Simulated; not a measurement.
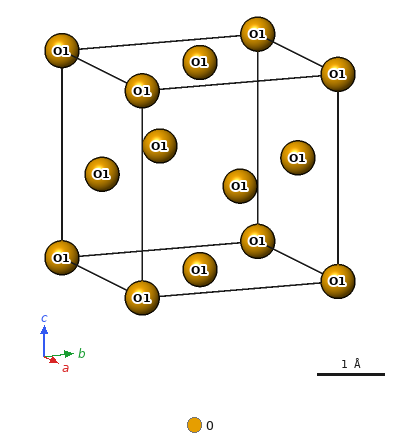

**Figure 1.** The structure (ball-and-stick view of the cell 4 times as large as that of the calculation, set on its symmetry axes, seen slightly off an axis; atoms are numbered from 1 in the order of the input). An atom can appear more than once, as a periodic image.

## Single-point calculation, with input and output: O

The run: single-point calculation of O (1 atom in the cell). Method and program: DFT, LDA, all-electron LAPW, no spin polarisation.

Figures and captions count atoms from 1; the log counts them from 0 in places.

**The input**
```yaml
crystal:
  lattice:
    - [0.0, 1.586386867, 1.586386867]
    - [1.586386867, 0.0, 1.586386867]
    - [1.586386867, 1.586386867, 0.0]
  atoms:
    - { symbol: O, position: [0.0, 0.0, 0.0] }
kpoints:
  mp_grid: { grid: [16, 16, 16] }
  band_path:
    path:
      - [0.0, 0.0, 0.0]
      - [0.5, 0.0, 0.5]
      - [0.625, 0.25, 0.625]
      - [0.375, 0.375, 0.75]
      - [0.0, 0.0, 0.0]
      - [0.5, 0.5, 0.5]
      - [0.5, 0.25, 0.75]
      - [0.5, 0.0, 0.5]
    npoints: 5
scf:
  occupations: { method: tetrahedron_uncorrected }
hamiltonian:
  xc: lda
  pseudopotentials: { kind: all_electron, lapw: { basis_error: 0.00025 } }
output:
  forces: true
  stress: true
  eigenvalues: true
```

Run on 1 thread of Arm Neoverse V2, 24 GiB of memory available, shared host.

Launched with:
```bash
dft run input.yaml --threads 1 --pin off --max-ram 2048MiB --backend cpu --events-out ev --progress --plain --runs-dir out
```

**Output**
```
LAPW: plane waves up to 9.196 Å⁻¹, error target 2.5e-4 eV per atom; small_component_spin mean_spin; O in spheres of 1.122 Å, 8 of its electrons in bands, Dirac shells [] (how accurate: hamiltonian.pseudopotentials.lapw.basis_error, Limitations)
Engine: dft, aarch64-unknown-linux-gnu
Pseudopotentials: kind: all_electron
Pseudopotential: O, LAPW, valence charge 8, lapw/all_electron/scalar/gaussian/O, Koelling and Harmon's equation, gaussian nucleus
Functional definition: SPW92
  exchange = slater_x
  correlation = pw_c
davidson cushion auto → on  (no smearing: the cushion is to keep the highest requested band from converging to the state above it; pin scf.eigensolver.cushion to override)
Crystal: 1 atoms, lattice volume = 7.985 Å³
Basis set: ecut = 322.19870928770365 eV, 113 PW (Γ), exchange–correlation at level 2
Bands: 8, of which v1, the nominal top of the filled ones, is band 4 counted from 1 (3 counted from 0)
Symmetry: 48 space group operations
Space group: Fm-3m (ITA 225), of the structure as read, at distance tolerance 2.0e-5 Å
k-points: 145 of 4096
Non-local potential: O, projectors of the file, none
Initial density: superposition of atomic densities (chi_scale 0.1, normalization cell)
Initial wavefunctions: plane waves of lowest kinetic energy (no species holds an atomic orbital)
Functional: x = slater, c = lda
iter 1 solved again at ethr=2.45e-6 eV; its pass at ethr=1.00e-1 eV (dr2=1.96e-4 eV) is discarded
SCF iter   1: F=—  HF=-2030.997355 eV  |F-HF|=—  |Δ(HF+E_count)|=         —  Δρ=3.19e-3  dr2=1.97e-4  ethr=2.45e-6  ⟨swp⟩=4.7  Hψ=10303  notcnv=0
preconditioner: auto → none  [metal: no gap  n_scr=0 (ndim 8)  ℏωp=32.2 eV  f_vac=0.000]
SCF iter   2: F=—  HF=-2030.991206 eV  |F-HF|=—  |Δ(HF+E_count)|=   6.15e-3  Δρ=1.21e-3  dr2=4.57e-5  ethr=2.45e-6  ⟨swp⟩=3.0  Hψ=4300  notcnv=0  defer=1
SCF iter   3: F=—  HF=-2030.991192 eV  |F-HF|=—  |Δ(HF+E_count)|=   1.47e-5  Δρ=5.39e-4  dr2=1.01e-5  ethr=5.71e-7  ⟨swp⟩=2.6  Hψ=3715  notcnv=0
iter 4 solved again at ethr=4.56e-11 eV; its pass at ethr=1.27e-7 eV (dr2=3.65e-9 eV) is discarded
SCF iter   4: F=-2030.991200 eV  HF=-2030.991200 eV  |F-HF|=1.32e-9  |Δ(HF+E_count)|=   7.80e-6  Δρ=1.02e-5  dr2=3.63e-9  ethr=4.56e-11  ⟨swp⟩=3.9  Hψ=7931  notcnv=0  defer=9
SCF 1 converged in 4 iterations: F = -2030.991200 eV  dr2 = 3.63e-9
NSCF: frozen V_eff on 36 k-points
SCF converged after 4 iterations
Free energy (F): -2030.991200 eV
Harris-Foulkes:  -2030.991200 eV  (|F-HF|=1.32e-9)
Internal energy: -2030.991187 eV  (E = F + TS)
E sigma→0 (E₀):  -2030.991200 eV
Entropy (-TS):   -0.000012 eV (-0.012 meV/atom)
Fermi energy:    4.629594 eV
--- Per-component energies (eV) ---
  E_band       = -1014.459321
  E_kinetic    = 2021.891774
  E_xc         = -213.949011
  E_electrostatic = -3838.933951  (all electrons and nuclei)
  E_smearing   = -0.000012  (= −TS)
  E_closure    = 0.000000  (closes the sum)
  E_atoms      = -2027.964494  (free atoms, spherical and without spin; not in F)
  Σ components = -2030.991200   (vs F -2030.991200, Δ=0.00e0)
  Basis errors (estimates in eV, not in F): energy 3.2e-5 per atom: plane waves 3.1e-5 (2.3e-5 summed), levels above the bands 0.0e0, relativity 1.3e-9, radial functions 7.4e-7, core shells 0.0e0; eigenvalues (radial functions only) 4.0e-3; not estimated: angular momenta, meshes, grids; target (lapw.basis_error) 2.5e-4; muffin-tin radii O 1.122 Å
--- Forces (eV/Å), atoms counted from 1 ---
  atom   1  O      0.00000000     0.00000000     0.00000000
  max |Σ_I F_I| component: 2.63e-31 eV/Å
--- Stress (GPa, compression-positive) ---
      -15.291277       0.000000       0.000000
        0.000000     -15.291277       0.000000
        0.000000       0.000000     -15.291277
  P = ⅓ Tr σ = -15.2913 GPa (-152.913 kbar)
--- Band table (eV; the first three rows and the last of 145) ---
  k-point 0: bands = ["-499.0074", "-16.2457", "6.4975", "6.4975", "6.4975", "22.7322", "38.8599", "38.8599"]
  k-point 1: bands = ["-499.0074", "-16.1318", "6.1832", "6.4646", "6.4646", "22.9346", "37.3088", "38.9922"]
  k-point 2: bands = ["-499.0074", "-15.7946", "5.3004", "6.3723", "6.3723", "23.4796", "34.9386", "39.2624"]
  k-point 144: bands = ["-499.0074", "-10.2608", "1.0473", "1.0473", "3.0803", "24.2178", "30.5433", "30.5433"]
```

**File bands.tsv**
```
# k_distance	band_0	band_1	band_2	band_3	band_4	band_5	band_6	band_7
# fermi_ev = 4.629594
# lock_threshold_ev = 1e-6
# [0, 0, 0] at k_distance = 0.000000
# [0.5, 0, 0.5] at k_distance = 1.980345
# [0.625, 0.25, 0.625] at k_distance = 2.680502
# [0.375, 0.375, 0.75] at k_distance = 3.893211
# [0, 0, 0] at k_distance = 5.993683
# [0.5, 0.5, 0.5] at k_distance = 7.708712
# [0.5, 0.25, 0.75] at k_distance = 9.109027
# [0.5, 0, 0.5] at k_distance = 10.099199
# levels_relative_to = fermi_ev
# free_energy_ev = -2030.991200
# largest_residual_norms_ev = 1.511e-4 2.311e-3 2.155e-3 2.146e-3 2.921e-3 2.236e-3 2.686e-3 3.124e-3
0.000000	-503.637036	-20.875326	1.867913	1.867913	1.867913	18.102627	34.230330	34.230330
0.396069	-503.637036	-20.488633	1.174016	1.589084	1.589084	18.740678	30.731841	34.522611
0.792138	-503.637036	-19.374549	-0.545776	0.892782	0.892782	19.865104	26.766049	31.889861
1.188207	-503.637036	-17.703634	-2.699357	0.091021	0.091021	19.483121	23.853747	28.714070
1.584276	-503.637036	-15.915064	-4.739893	-0.516797	-0.516797	17.595491	22.093577	28.679027
1.980345	-503.637036	-15.025188	-5.703394	-0.740385	-0.740385	16.696404	21.505461	28.984390
2.120376	-503.637036	-15.019024	-5.656731	-0.890637	-0.714916	16.819521	21.635325	28.920641
2.260408	-503.637036	-15.004438	-5.517544	-1.309267	-0.639530	17.165125	22.005030	28.734659
2.400439	-503.637036	-14.993292	-5.288276	-1.913941	-0.517271	17.680371	22.551622	28.441663
2.540471	-503.637036	-15.005503	-4.973100	-2.600635	-0.353165	18.316324	23.170234	28.065291
2.680502	-503.637036	-15.068082	-4.578073	-3.266195	-0.154111	19.042731	23.737549	27.635478
2.923044	-503.637036	-15.125078	-4.416277	-3.327403	-0.291430	19.577609	24.208680	27.220120
3.165586	-503.637036	-15.168219	-4.438702	-2.997680	-0.666878	20.081172	24.966811	26.519251
3.408127	-503.637036	-15.168219	-4.438702	-2.997680	-0.666878	20.081172	24.966811	26.519251
3.650669	-503.637036	-15.125078	-4.416277	-3.327403	-0.291430	19.577609	24.208680	27.220120
3.893211	-503.637036	-15.068082	-4.578073	-3.266195	-0.154111	19.042731	23.737549	27.635478
4.313305	-503.637036	-15.828332	-4.347869	-3.006799	0.560865	21.478694	24.573895	26.375057
4.733400	-503.637036	-17.460869	-3.510300	-1.151130	1.234911	21.929331	25.921375	26.748028
5.153494	-503.637036	-19.212043	-1.406539	0.496015	1.661932	20.402639	27.149151	31.034314
5.573589	-503.637036	-20.441668	0.839597	1.533329	1.833192	18.824981	30.490488	34.119814
5.993683	-503.637036	-20.875326	1.867913	1.867913	1.867913	18.102627	34.230330	34.230330
6.336689	-503.637036	-20.585147	1.083961	1.785881	1.785881	18.599332	31.243762	34.528009
6.679695	-503.637036	-19.747473	-0.930846	1.577861	1.577861	19.740417	27.859980	34.574532
7.022700	-503.637036	-18.488189	-3.483000	1.333214	1.333214	20.819632	25.656130	33.412840
7.365706	-503.637036	-17.144979	-5.780113	1.144494	1.144494	21.299955	24.678891	32.252916
7.708712	-503.637036	-16.486510	-6.785715	1.074434	1.074434	21.350514	24.478131	31.820323
7.988775	-503.637036	-16.360549	-6.597347	0.593071	0.954531	21.798950	23.956624	30.149518
8.268838	-503.637036	-16.009985	-6.049355	-0.609349	0.574425	22.573872	22.915827	28.187118
8.548901	-503.637036	-15.525540	-5.201128	-2.024668	-0.092483	21.023776	24.263529	26.926745
8.828964	-503.637036	-15.078299	-4.200585	-3.149940	-0.971083	19.954233	25.424380	26.174763
9.109027	-503.637036	-14.890363	-3.582297	-3.582297	-1.549297	19.588251	25.913733	25.913733
9.307061	-503.637036	-14.903538	-4.292819	-2.807189	-1.476128	19.267746	24.725053	26.976283
9.505096	-503.637036	-14.937722	-4.888256	-2.038734	-1.280871	18.486100	23.528665	27.841253
9.703130	-503.637036	-14.979375	-5.334577	-1.370084	-1.031395	17.605023	22.484077	28.473027
9.901165	-503.637036	-15.012604	-5.610244	-0.907034	-0.822202	16.941118	21.763578	28.856129
10.099199	-503.637036	-15.025188	-5.703394	-0.740385	-0.740385	16.696404	21.505461	28.984390
```

**Summary**

- outcome: converged
- space group (tolerance 0.01 Å): Fm-3m (225)
- electrons in bands (core shells apart): 8
- free energy: −2030.9912 eV
- Fermi energy: 4.630 eV
- pressure: −15.29 GPa
- largest force (length of the vector): under 0.001 eV/Å
- wall time: 3.8 s
- peak memory: 0.25 GiB

**Remarks**

Settings chosen away from the usual ones: hamiltonian.xc = "lda", scf.occupations.width = null, scf.occupations.method = "tetrahedron_uncorrected". The cell is under a tension of 15.3 GPa at this level, so it is not at its equilibrium volume.
